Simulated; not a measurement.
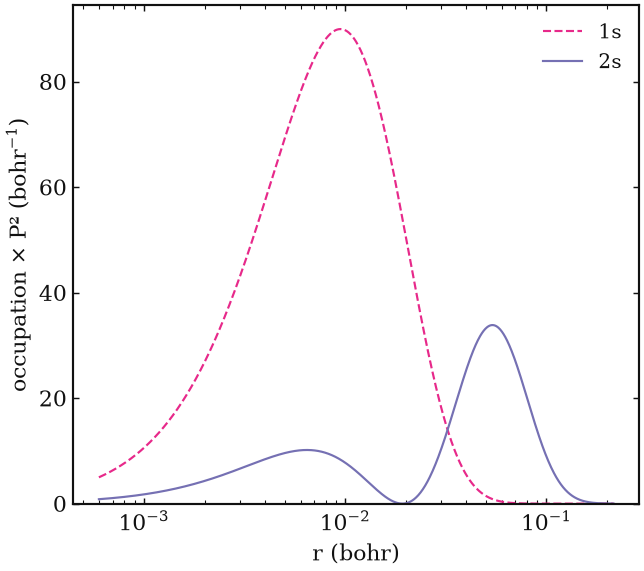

The Po⁸⁰⁺ ion; electrons: [He] 2s2. Level of theory: Dirac Kohn-Sham, PBE, spin-unpolarised, spherical densities, finite nucleus. Computed with the in-house radial solver.

The plot shows the radial probability densities P² (large components) of 2s and 1s, each times its occupation.

Question: Describe it and give its main numbers.

Answer: 1s: outer maximum at 0.00946 bohr, ⟨r⟩ = 0.0155 bohr, 0 nodes, eigenvalue −103.8 keV; 2s: outer maximum at 0.0541 bohr, ⟨r⟩ = 0.0622 bohr, 1 node, eigenvalue −25.91 keV.

Timing: the run behind this needed 0.04 s (wall time) on one thread (processor not recorded).
